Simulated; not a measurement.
**Bi4Cl: from a guess to a relaxed structure**

Aim: relax a trial structure of Bi4Cl and see where it ends.

Computed with an electronic-structure code (DFT PBE, scalar-relativistic, plane waves, PAW, unless a step's input says otherwise).

## 1. The starting structure

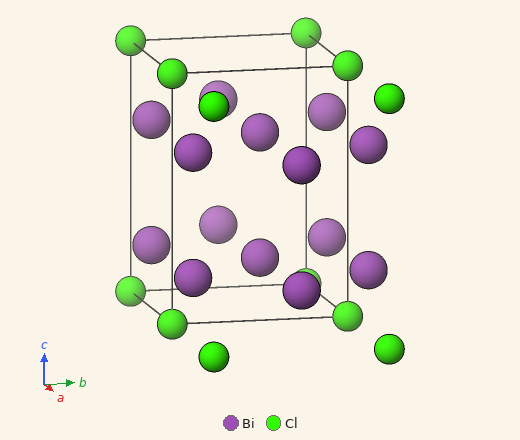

The starting structure, seen slightly off an axis (bismuth purple, chlorine green). 2×1×1 cells are drawn. Atoms on the faces are drawn again on the opposite ones.

As a file:

```cif
data_structure
_symmetry_space_group_name_H-M 'P 1'
_symmetry_Int_Tables_number 1
_cell_length_a 5.6908
_cell_length_b 5.6908
_cell_length_c 8.0480
_cell_angle_alpha 90.000
_cell_angle_beta 90.000
_cell_angle_gamma 90.000
_cell_volume 260.63
loop_
_atom_site_label
_atom_site_type_symbol
_atom_site_fract_x
_atom_site_fract_y
_atom_site_fract_z
_atom_site_occupancy
Bi1 Bi 0.50000 0.00000 0.25000 1
Bi2 Bi 0.00000 0.50000 0.75000 1
Bi3 Bi 0.50000 0.00000 0.75000 1
Bi4 Bi 0.00000 0.50000 0.25000 1
Cl1 Cl 0.00000 0.00000 0.00000 1
```

A structure generator made this guess: ordered vacancies on the anion sites of antifluorite (P4/mmm, No. 123). Its size is a rough estimate.

## 2. A first look at the guess

input.yaml

```yaml
crystal:
  lattice:
    - [5.69076684, 0.0, 0.0]
    - [0.0, 5.69076684, 0.0]
    - [0.0, 0.0, 8.04795964]
  atoms:
    - { symbol: Bi, position: [0.5, 0.0, 0.25] }
    - { symbol: Bi, position: [0.0, 0.5, 0.75] }
    - { symbol: Bi, position: [0.5, 0.0, 0.75] }
    - { symbol: Bi, position: [0.0, 0.5, 0.25] }
    - { symbol: Cl, position: [0.0, 0.0, 0.0] }
basis:
  ecutwfc: 420
kpoints:
  mp_grid: { grid: [4, 4, 2] }
hamiltonian:
  xc: pbe
scf:
  occupations: { method: gaussian, width: 0.1 }
  lower_state_search: "off"
output:
  forces: true
  stress: true
  eigenvalues: true
```

Launch:

```console
> dft run input.yaml --threads 1 --pin off --max-ram 2560MiB --backend cpu --events-out ev --progress --plain --runs-dir out
```

Output, cut to the lines that bear on the results:

```text
[...]
SCF converged after 7 iterations
Free energy (F): -50661.665773 eV
[...]
E sigma→0 (E₀):  -50661.652259 eV
Entropy (-TS):   -0.027029 eV (-5.406 meV/atom)
Fermi energy:    3.762213 eV
[...]
--- Forces (eV/Å), atoms counted from 1 ---
  atom   1  Bi     0.00000000     0.00000000     0.33030513
  atom   2  Bi     0.00000000     0.00000000    -0.33030513
  atom   3  Bi    -0.00000000     0.00000000    -0.33030513
  atom   4  Bi    -0.00000000     0.00000000     0.33030513
  atom   5  Cl     0.00000000     0.00000000     0.00000000
[...]
--- Stress (GPa, compression-positive) ---
       -6.537091      -0.000000      -0.000000
       -0.000000      -6.537091       0.000000
       -0.000000       0.000000      -5.047177
  P = ⅓ Tr σ = -6.0405 GPa (-60.405 kbar)
--- Band table (eV; the first three rows and the last of 12) ---
[...]
```

It took 7.5 s on 1 thread of Intel Xeon at 2.70GHz, shared host; peak memory 0.49 GiB.

The probe gives pressure -6.0 GPa, largest force 0.33 eV/Å, gap on this mesh none (metal). A cheap, loose relaxation comes first.

## 3. Coarse relaxation

Edit input.yaml of step 2 so:

```diff
@@ -24 +24,6 @@
   eigenvalues: true
+relax:
+  adjacent_minimum: "off"
+  f_tol: 0.04
+  max_steps: 70
+  cell: { stress_tol: 0.4 }
```

Launch:

```console
> dft run input.yaml --threads 1 --pin off --max-ram 2560MiB --backend cpu --events-out ev --progress --plain --runs-dir out
```

Output:

```text
Warning: RAYON_NUM_THREADS=1 ignored (pool sized by the plan → 1); use --threads N
Engine: dft, x86_64-unknown-linux-gnu
Pseudopotentials: kind: paw
Pseudopotential: Bi, paw, valence charge 15, recommended cutoff 420 eV (normal), Bi.paw
Pseudopotential: Cl, paw, valence charge 7, recommended cutoff 420 eV (normal), Cl.paw
Functional definition: PBE
  parameter kappa = 0.804
  parameter beta = 0.06672455060314922
  exchange = pbe_x(kappa = kappa, mu = beta*pi^2/3)
  correlation = pbe_c(beta = beta)
Crystal: 5 atoms, lattice volume = 260.632 Å³
Basis set: ecut = 420 eV, 5135 PW (Γ), exchange–correlation on 80×80×108 points (8 copies of the dense FFT grid, shifted against one another)
Bands: 41, of which v1, the nominal top of the filled ones, is band 34 counted from 1 (33 counted from 0)
Symmetry: 16 space group operations
Space group: P4/mmm (ITA 123), of the structure as read, at distance tolerance 6.4e-5 Å
k-points: 12 of 32
Non-local potential: Bi, projectors of the file, l = 0: 2, l = 1: 2, l = 2: 2, l = 3: 2
Non-local potential: Cl, projectors of the file, l = 0: 2, l = 1: 2, l = 2: 2
PAW form: soft (Blöchl's): semilocal exchange-correlation on the pseudo side does not see the compensation charge
PAW one-centre angular grid: Bi, 590 points (default); XC on 64 Gauss nodes
PAW one-centre angular grid: Cl, 110 points (default); XC on 64 Gauss nodes
Initial density: superposition of atomic densities (neutral atoms: chi_scale 0, normalization atom), corrected by the library's trained network
Initial wavefunctions: pseudopotential atomic-orbital guess
Functional: x = pbe(κ = 0.804, μ = 0.2195149727645171), c = pbe(β = 0.06672455060314922)
SCF iter   1: F=—  HF=-50661.670996 eV  |F-HF|=—  |Δ(HF+E_count)|=         —  Δρ=2.14e-3  dr2=4.28e-2  ethr=1.77e-3  ⟨swp⟩=7.9  Hψ=2154  notcnv=0
preconditioner: auto → LDOS  [metal: Δε(μ)=0.074 eV  Ē_g=6.095 eV  σ=0.100 eV  W_gap=0.37  n_scr=36 (ndim 8)  ℏωp=11.5 eV  f_vac=0.076  D(μ)=5.17/eV (n_scr^D=28)  β→1.0]
SCF iter   2: F=—  HF=-50661.666679 eV  |F-HF|=—  |Δ(HF+E_count)|=   4.32e-3  Δρ=1.49e-3  dr2=5.88e-3  ethr=6.38e-5  ⟨swp⟩=2.2  Hψ=841  notcnv=0  defer=9
SCF iter   3: F=—  HF=-50661.665921 eV  |F-HF|=—  |Δ(HF+E_count)|=   7.57e-4  Δρ=4.17e-4  dr2=1.31e-3  ethr=8.78e-6  ⟨swp⟩=2.0  Hψ=888  notcnv=0  defer=9
SCF iter   4: F=—  HF=-50661.665816 eV  |F-HF|=—  |Δ(HF+E_count)|=   1.05e-4  Δρ=1.71e-4  dr2=1.99e-4  ethr=1.96e-6  ⟨swp⟩=3.0  Hψ=902  notcnv=0  defer=9
SCF iter   5: F=—  HF=-50661.665787 eV  |F-HF|=—  |Δ(HF+E_count)|=   2.97e-5  Δρ=4.38e-5  dr2=9.74e-6  ethr=2.97e-7  ⟨swp⟩=2.0  Hψ=564  notcnv=0  defer=9
SCF iter   6: F=—  HF=-50661.665773 eV  |F-HF|=—  |Δ(HF+E_count)|=   1.34e-5  Δρ=1.07e-5  dr2=5.91e-7  ethr=1.45e-8  ⟨swp⟩=2.0  Hψ=571  notcnv=0  defer=9
SCF iter   7: F=-50661.665773 eV  HF=-50661.665773 eV  |F-HF|=8.16e-9  |Δ(HF+E_count)|=   1.48e-7  Δρ=2.81e-6  dr2=2.03e-8  ethr=1.49e-10  ⟨swp⟩=10.7  Hψ=2433  notcnv=0
SCF 1 converged in 7 iterations: F = -50661.665773 eV  dr2 = 2.03e-8
relax step   1: F+E_penalty+E_count = -50661.66577332 eV  Δ(F+E_penalty+E_count) = +0.000e0 eV  max|allowed force component| = 3.303e-1 eV/Å  Δτ_max = 0.0000 Å  P = -6.040 GPa  Ω = 260.632 Å³  (7 SCF iters, dr2 threshold 1.00e-7 eV, accepted)
Crystal: 5 atoms, lattice volume = 226.951 Å³
Basis set: ecut = 420 eV, 4389 PW (Γ), exchange–correlation on 80×80×108 points (8 copies of the dense FFT grid, shifted against one another)
Initial density: handed on by an earlier stage of this run
Initial wavefunctions: those handed on with the density
iter 1 solved again at ethr=4.52e-4 eV; its pass at ethr=3.10e-3 eV (dr2=3.03e-1 eV) is discarded
SCF iter   1: F=—  HF=-50663.183885 eV  |F-HF|=—  |Δ(HF+E_count)|=         —  Δρ=5.27e-3  dr2=3.02e-1  ethr=4.52e-4  ⟨swp⟩=1.1  Hψ=2813  notcnv=0
preconditioner: auto → LDOS  [metal: Δε(μ)=0.050 eV  Ē_g=6.430 eV  σ=0.100 eV  W_gap=0.27  n_scr=36 (ndim 8)  ℏωp=12.3 eV  f_vac=0.049  D(μ)=6.61/eV (n_scr^D=36)  β→1.0]
SCF iter   2: F=—  HF=-50663.138705 eV  |F-HF|=—  |Δ(HF+E_count)|=   4.52e-2  Δρ=3.84e-3  dr2=3.85e-2  ethr=4.51e-4  ⟨swp⟩=2.3  Hψ=657  notcnv=0
SCF iter   3: F=—  HF=-50663.138821 eV  |F-HF|=—  |Δ(HF+E_count)|=   1.16e-4  Δρ=2.63e-3  dr2=4.26e-2  ethr=5.75e-5  ⟨swp⟩=2.0  Hψ=1043  notcnv=0  defer=1
SCF iter   4: F=—  HF=-50663.130108 eV  |F-HF|=—  |Δ(HF+E_count)|=   8.71e-3  Δρ=7.17e-4  dr2=2.32e-3  ethr=5.75e-5  ⟨swp⟩=2.7  Hψ=891  notcnv=0  defer=1
SCF iter   5: F=—  HF=-50663.129693 eV  |F-HF|=—  |Δ(HF+E_count)|=   4.15e-4  Δρ=2.52e-4  dr2=1.59e-4  ethr=3.46e-6  ⟨swp⟩=2.0  Hψ=575  notcnv=0  defer=1
SCF iter   6: F=—  HF=-50663.129676 eV  |F-HF|=—  |Δ(HF+E_count)|=   1.69e-5  Δρ=5.08e-5  dr2=1.20e-5  ethr=2.37e-7  ⟨swp⟩=2.0  Hψ=628  notcnv=0  defer=1
SCF iter   7: F=-50663.129676 eV  HF=-50663.129676 eV  |F-HF|=5.95e-8  |Δ(HF+E_count)|=   7.14e-7  Δρ=1.25e-5  dr2=4.76e-7  ethr=7.46e-10  ⟨swp⟩=8.4  Hψ=2787  notcnv=0
SCF 2 converged in 7 iterations: F = -50663.129676 eV  dr2 = 4.76e-7
relax step   2: F+E_penalty+E_count = -50663.12967637 eV  Δ(F+E_penalty+E_count) = -1.464e0 eV  max|allowed force component| = 7.098e-1 eV/Å  Δτ_max = 0.0903 Å  P = -5.776 GPa  Ω = 226.951 Å³  energy of the carried Pulay correction = +3.509e-3 eV  (7 SCF iters, dr2 threshold 5.00e-7 eV, accepted)
Crystal: 5 atoms, lattice volume = 197.221 Å³
Basis set: ecut = 420 eV, 3881 PW (Γ), exchange–correlation on 80×80×108 points (8 copies of the dense FFT grid, shifted against one another)
iter 1 solved again at ethr=4.63e-4 eV; its pass at ethr=3.10e-3 eV (dr2=3.10e-1 eV) is discarded
SCF iter   1: F=—  HF=-50664.926875 eV  |F-HF|=—  |Δ(HF+E_count)|=         —  Δρ=6.56e-3  dr2=3.08e-1  ethr=4.63e-4  ⟨swp⟩=1.0  Hψ=3012  notcnv=0
preconditioner: auto → LDOS  [metal: Δε(μ)=0.086 eV  Ē_g=7.044 eV  σ=0.100 eV  W_gap=0.45  n_scr=36 (ndim 8)  ℏωp=13.2 eV  f_vac=0.036  D(μ)=4.40/eV (n_scr^D=28)  β→1.0]
SCF iter   2: F=—  HF=-50664.878394 eV  |F-HF|=—  |Δ(HF+E_count)|=   4.85e-2  Δρ=4.70e-3  dr2=6.37e-2  ethr=4.59e-4  ⟨swp⟩=3.0  Hψ=1047  notcnv=0
SCF iter   3: F=—  HF=-50664.867648 eV  |F-HF|=—  |Δ(HF+E_count)|=   1.07e-2  Δρ=1.97e-3  dr2=2.03e-2  ethr=9.50e-5  ⟨swp⟩=2.4  Hψ=1058  notcnv=0  defer=7
SCF iter   4: F=—  HF=-50664.863871 eV  |F-HF|=—  |Δ(HF+E_count)|=   3.78e-3  Δρ=7.13e-4  dr2=3.76e-3  ethr=3.04e-5  ⟨swp⟩=3.0  Hψ=910  notcnv=0  defer=7
SCF iter   5: F=—  HF=-50664.863134 eV  |F-HF|=—  |Δ(HF+E_count)|=   7.37e-4  Δρ=2.33e-4  dr2=2.86e-4  ethr=5.61e-6  ⟨swp⟩=2.9  Hψ=856  notcnv=0  defer=7
SCF iter   6: F=—  HF=-50664.863131 eV  |F-HF|=—  |Δ(HF+E_count)|=   2.72e-6  Δρ=7.01e-5  dr2=1.88e-5  ethr=4.27e-7  ⟨swp⟩=3.0  Hψ=908  notcnv=0  defer=7
SCF iter   7: F=—  HF=-50664.863128 eV  |F-HF|=—  |Δ(HF+E_count)|=   3.69e-6  Δρ=1.50e-5  dr2=7.09e-7  ethr=2.80e-8  ⟨swp⟩=3.0  Hψ=903  notcnv=0  defer=7
SCF iter   8: F=-50664.863128 eV  HF=-50664.863128 eV  |F-HF|=1.95e-8  |Δ(HF+E_count)|=   1.69e-7  Δρ=3.79e-6  dr2=2.60e-8  ethr=7.46e-10  ⟨swp⟩=9.0  Hψ=1960  notcnv=0
SCF 3 converged in 8 iterations: F = -50664.863128 eV  dr2 = 2.60e-8
relax step   3: F+E_penalty+E_count = -50664.86312776 eV  Δ(F+E_penalty+E_count) = -1.733e0 eV  max|allowed force component| = 9.908e-1 eV/Å  Δτ_max = 0.1899 Å  P = -3.782 GPa  Ω = 197.221 Å³  energy of the carried Pulay correction = +7.038e-3 eV  (8 SCF iters, dr2 threshold 5.00e-7 eV, accepted)
[... 12 lines left out ...]
relax step   4: F+E_penalty+E_count = -50665.24173886 eV  Δ(F+E_penalty+E_count) = -3.786e-1 eV  max|allowed force component| = 1.262e0 eV/Å  Δτ_max = 0.1952 Å  P = +0.745 GPa  Ω = 182.504 Å³  energy of the carried Pulay correction = +8.961e-3 eV  (7 SCF iters, dr2 threshold 5.00e-7 eV, accepted)
[... 13 lines left out ...]
relax step   5: F+E_penalty+E_count = -50665.93429698 eV  Δ(F+E_penalty+E_count) = -6.926e-1 eV  max|allowed force component| = 2.668e-1 eV/Å  Δτ_max = 0.0509 Å  P = +0.691 GPa  Ω = 170.709 Å³  energy of the carried Pulay correction = +1.060e-2 eV  (7 SCF iters, dr2 threshold 5.00e-7 eV, accepted)
[... 12 lines left out ...]
relax step   6: F+E_penalty+E_count = -50666.00221147 eV  Δ(F+E_penalty+E_count) = -6.791e-2 eV  max|allowed force component| = 2.566e-1 eV/Å  Δτ_max = 0.0630 Å  P = +3.354 GPa  Ω = 163.586 Å³  energy of the carried Pulay correction = +1.163e-2 eV  (7 SCF iters, dr2 threshold 5.00e-7 eV, accepted)
[... 12 lines left out ...]
relax step   7: F+E_penalty+E_count = -50666.13786004 eV  Δ(F+E_penalty+E_count) = -1.356e-1 eV  max|allowed force component| = 1.099e-1 eV/Å  Δτ_max = 0.0203 Å  P = +0.832 GPa  Ω = 172.897 Å³  energy of the carried Pulay correction = +1.029e-2 eV  (7 SCF iters, dr2 threshold 5.00e-7 eV, accepted)
[... 11 lines left out ...]
relax step   8: F+E_penalty+E_count = -50666.16151941 eV  Δ(F+E_penalty+E_count) = -2.366e-2 eV  max|allowed force component| = 1.861e-2 eV/Å  Δτ_max = 0.0355 Å  P = +0.468 GPa  Ω = 176.163 Å³  energy of the carried Pulay correction = +9.829e-3 eV  (6 SCF iters, dr2 threshold 5.00e-7 eV, accepted)
[... 10 lines left out ...]
relax step   9: F+E_penalty+E_count = -50666.16513966 eV  Δ(F+E_penalty+E_count) = -3.620e-3 eV  max|allowed force component| = 1.319e-4 eV/Å  Δτ_max = 0.0028 Å  P = +0.022 GPa  Ω = 178.274 Å³  energy of the carried Pulay correction = +9.537e-3 eV  (5 SCF iters, dr2 threshold 5.00e-7 eV, accepted)
Basis set: ecut = 420 eV, 3461 PW (Γ), exchange–correlation on 64×64×120 points (8 copies of the dense FFT grid, shifted against one another)
Initial wavefunctions: pseudopotential atomic-orbital guess (no wavefunctions were taken with the density)
iter 1 solved again at ethr=1.12e-7 eV; its pass at ethr=3.10e-3 eV (dr2=7.48e-5 eV) is discarded
SCF iter   1: F=—  HF=-50666.159364 eV  |F-HF|=—  |Δ(HF+E_count)|=         —  Δρ=2.72e-4  dr2=1.57e-5  ethr=1.12e-7  ⟨swp⟩=3.7  Hψ=3719  notcnv=0
preconditioner: auto → LDOS  [metal: Δε(μ)=0.079 eV  Ē_g=18.749 eV  σ=0.100 eV  W_gap=0.42  n_scr=38 (ndim 8)  ℏωp=22.8 eV  f_vac=0.096  D(μ)=3.56/eV (n_scr^D=16)  β→1.0]
SCF iter   2: F=—  HF=-50666.160707 eV  |F-HF|=—  |Δ(HF+E_count)|=   1.34e-3  Δρ=4.76e-5  dr2=2.66e-6  ethr=2.34e-8  ⟨swp⟩=2.0  Hψ=895  notcnv=0
SCF iter   3: F=—  HF=-50666.160679 eV  |F-HF|=—  |Δ(HF+E_count)|=   2.81e-5  Δρ=1.18e-5  dr2=1.55e-7  ethr=3.96e-9  ⟨swp⟩=2.0  Hψ=895  notcnv=0
SCF iter   4: F=—  HF=-50666.160680 eV  |F-HF|=—  |Δ(HF+E_count)|=   7.22e-7  Δρ=1.93e-6  dr2=6.41e-9  ethr=2.31e-10  ⟨swp⟩=2.0  Hψ=895  notcnv=0
SCF iter   5: F=-50666.160680 eV  HF=-50666.160680 eV  |F-HF|=6.55e-11  |Δ(HF+E_count)|=   2.23e-8  Δρ=9.34e-7  dr2=1.23e-9  ethr=4.78e-12  ⟨swp⟩=7.3  Hψ=2179  notcnv=0
SCF 10 converged in 5 iterations: F = -50666.160680 eV  dr2 = 1.23e-9
relax step  10: F+E_penalty+E_count = -50666.16067976 eV  Δ(F+E_penalty+E_count) = +4.460e-3 eV  max|allowed force component| = 1.667e-4 eV/Å  Δτ_max = 0.0000 Å  P = +0.008 GPa  Ω = 178.274 Å³  stress off target by 2.78e-2 GPa  SCF on the basis re-selected at this cell (its energy is not comparable with the rows above)  (5 SCF iters)
basis re-selected at this cell: Δ(F+E_penalty+E_count) = +4.460e-3 eV, ΔP = -0.014 GPa vs the last step (what re-selecting the basis moved, of the pressure what is left beyond the Pulay correction that the steps carried, after the strain that the cell walked since its last selection, with what the two solves' SCF thresholds leave and, on support functions, any second-order correction that the steps lacked; it is no measure of the basis error at this ecutwfc). The dense FFT grid was sized anew with the basis: this SCF ran on 32×32×60 points, the steps before it on 40×40×54, so part of this shift can come from that change (see relax.cell in the input reference). This SCF's stress stands 2.78e-2 GPa from its target on what of the cell is left free (relax.cell.stress_tol is 4.00e-1 GPa) and its largest allowed force component is 1.67e-4 eV/Å (relax.f_tol is 4.00e-2 eV/Å): within both
SCF converged after 5 iterations
Free energy (F): -50666.160680 eV
Harris-Foulkes:  -50666.160680 eV  (|F-HF|=6.55e-11)
Internal energy: -50666.142869 eV  (E = F + TS)
E sigma→0 (E₀):  -50666.151775 eV
Entropy (-TS):   -0.017810 eV (-3.562 meV/atom)
Fermi energy:    7.350649 eV
--- Per-component energies (eV) ---
  E_band       = -549.907824
  E_kinetic    = 1367.368108
  E_local      = -7451.945075  (includes V_loc(G=0)·N_el)
  E_nonlocal   = 2267.615305
  E_hartree    = 2552.400427
  E_xc         = -710.519233
  E_vxc        = -696.549544  (∫ρ·V_xc dr)
  E_paw        = -43311.841567  (= ΣΔE_a)
  E_vpaw       = -1141.195567  (= ΣTr[D̂ρ^β])
  E_aug_tail   = -0.001649  (compensation charges beyond the density's cutoff)
  E_ewald      = -5379.219185
  E_smearing   = -0.017810  (= −TS)
  E_closure    = -0.000000  (closes the sum)
  Σ components = -50666.160680   (vs F -50666.160680, Δ=0.00e0)
--- Forces (eV/Å), atoms counted from 1 ---
  atom   1  Bi     0.00000000    -0.00000000    -0.00016669
  atom   2  Bi     0.00000000    -0.00000000     0.00016669
  atom   3  Bi    -0.00000000     0.00000000     0.00016669
  atom   4  Bi    -0.00000000     0.00000000    -0.00016669
  atom   5  Cl     0.00000000     0.00000000     0.00000000
  max |Σ_I F_I| component: 2.07e-25 eV/Å
--- Stress (GPa, compression-positive) ---
       -0.002068      -0.000000      -0.000000
       -0.000000      -0.002068      -0.000000
       -0.000000      -0.000000       0.027785
  P = ⅓ Tr σ = 0.0079 GPa (0.079 kbar)
--- Band table (eV; the first three rows and the last of 12) ---
  k-point 0: bands = ["-15.4003", "-15.3880", "-15.3435", "-15.2674", "-15.2565", "-15.2170", "-15.2170", "-15.1961", "-15.1272", "-15.1272", "-15.1268", "-15.1268", "-15.1131", "-15.0803", "-15.0745", "-15.0511", "-15.0511", "-14.9630", "-14.9576", "-14.9379", "-6.5120", "-5.1089", "-3.9230", "-1.5413", "-0.1323", "4.2573", "4.5108", "4.5108", "4.8772", "5.8439", "5.8439", "5.9548", "5.9548", "7.6597", "9.4022", "10.6687", "11.0768", "11.0768", "12.2907", "12.2907", "12.4520"]
  k-point 1: bands = ["-15.4003", "-15.3880", "-15.3431", "-15.2673", "-15.2566", "-15.2169", "-15.2169", "-15.1958", "-15.1272", "-15.1272", "-15.1270", "-15.1270", "-15.1135", "-15.0803", "-15.0745", "-15.0512", "-15.0512", "-14.9630", "-14.9576", "-14.9382", "-6.4738", "-5.2587", "-3.7682", "-1.5331", "-0.1520", "3.4650", "4.7903", "4.7903", "5.0618", "5.0618", "6.3311", "6.5135", "6.5135", "7.8887", "8.1045", "10.9031", "11.0369", "11.0369", "11.5988", "12.2050", "12.3503"]
  k-point 2: bands = ["-15.3401", "-15.3285", "-15.3203", "-15.2377", "-15.2275", "-15.2162", "-15.2051", "-15.2040", "-15.1417", "-15.1402", "-15.1167", "-15.1159", "-15.1050", "-15.0990", "-15.0852", "-15.0630", "-15.0621", "-15.0310", "-15.0244", "-14.9616", "-6.4572", "-4.7747", "-3.5423", "-2.3491", "-0.9783", "4.2745", "4.8359", "4.9185", "5.2104", "5.7199", "6.0016", "6.5343", "6.8136", "7.3771", "9.0960", "9.3451", "9.5987", "10.5639", "10.6534", "11.6227", "12.1482"]
  k-point 11: bands = ["-15.3476", "-15.3476", "-15.2541", "-15.2541", "-15.2322", "-15.2263", "-15.1630", "-15.1630", "-15.1545", "-15.1545", "-15.1398", "-15.1334", "-15.1216", "-15.1160", "-15.1108", "-15.1108", "-15.0471", "-15.0416", "-14.9490", "-14.9490", "-6.3471", "-3.3850", "-3.3850", "-2.0664", "-2.0664", "2.6166", "2.9771", "4.1532", "4.3266", "5.1073", "5.1073", "5.6324", "6.0471", "6.0471", "10.8672", "10.8672", "11.9336", "12.8268", "12.9309", "12.9338", "13.1032"]
--- Relaxed structure (9 steps of the walk, 9 accepted, 1 SCFs on fresh bases) ---
  F+E_penalty+E_count = -50666.16067976 eV   max|allowed force component| = 1.667e-4 eV/Å   (the final SCF, on the basis selected at the relaxed cell)
  cell:  # Å, volume = 178.2735 Å³
    - [4.601103706209572, -7.785481155273993e-33, 4.4396548671485e-33]
    - [-2.9812173018817768e-33, 4.601103706209572, 1.630018093115216e-33]
    - [1.070701853112799e-32, 3.2758015632273e-33, 8.420982345773556]
  atoms:
    - { symbol: Bi, position: [0.5, -8.416347330877479e-34, 0.31784417908341794] }
    - { symbol: Bi, position: [9.202944443442822e-34, 0.5, 0.682155820916582] }
    - { symbol: Bi, position: [0.5, -9.770069947555435e-34, 0.682155820916582] }
    - { symbol: Bi, position: [3.4496013296223796e-34, 0.5, 0.31784417908341794] }
    - { symbol: Cl, position: [-2.6302405720049653e-34, -1.7767609343898166e-35, -9.484122231877831e-19] }
```

Run time: 1.8 min. Hardware: 1 thread of Intel Xeon at 2.70GHz, shared host; peak memory 0.52 GiB.

The steps of the relaxation:

```
step  energy from step 1 (eV/cell)  largest force component (eV/Å)  pressure (GPa)  volume (Å³)
   1                        0.0000                          0.3303           -6.04       260.63
   2                       -1.4639                          0.7098           -5.78       226.95
   3                       -3.1974                          0.9908           -3.78       197.22
   4                       -3.5760                          1.2617            0.75       182.50
   5                       -4.2685                          0.2668            0.69       170.71
   6                       -4.3364                          0.2566            3.35       163.59
   7                       -4.4721                          0.1099            0.83       172.90
   8                       -4.4957                          0.0186            0.47       176.16
   9                       -4.4994                          0.0001            0.02       178.27
  10                       -4.4949                          0.0002            0.01       178.27
```

Step 1 is the start. Step 10 repeats the geometry before it on a plane-wave basis chosen anew for that cell, so its energy need not be comparable with the rows above.

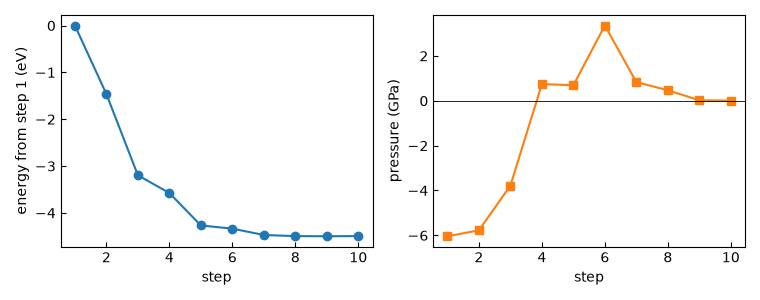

Energy and pressure along the relaxation.

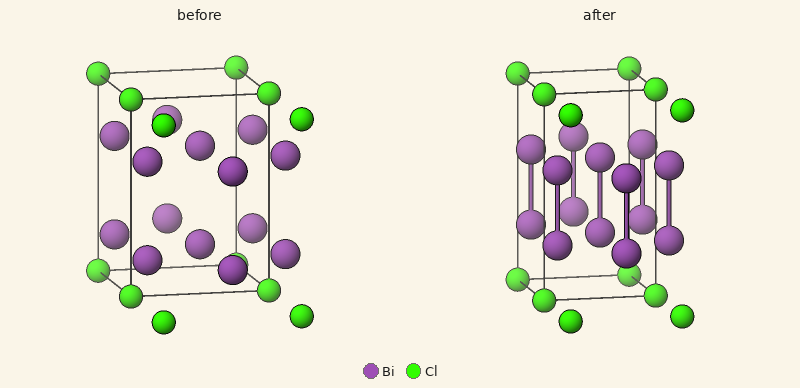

The structure before (left) and after (right) the relaxation, drawn at the same scale.

|  | before | after | change |
| --- | --- | --- | --- |
| a (Å) | 5.691 | 4.601 | -19.1 % |
| b (Å) | 5.691 | 4.601 | -19.1 % |
| c (Å) | 8.048 | 8.421 | +4.6 % |
| volume (Å³/atom) | 52.13 | 35.65 | -31.6 % |
| shortest distance (Å) | 3.485 | 3.068 | -12.0 % |
| space group (0.01 Å) | P4/mmm | P4/mmm | same |

Forces and stress were held to the start's 16 operations: a distortion of lower symmetry was not tested.

[end of part 1 of 3]
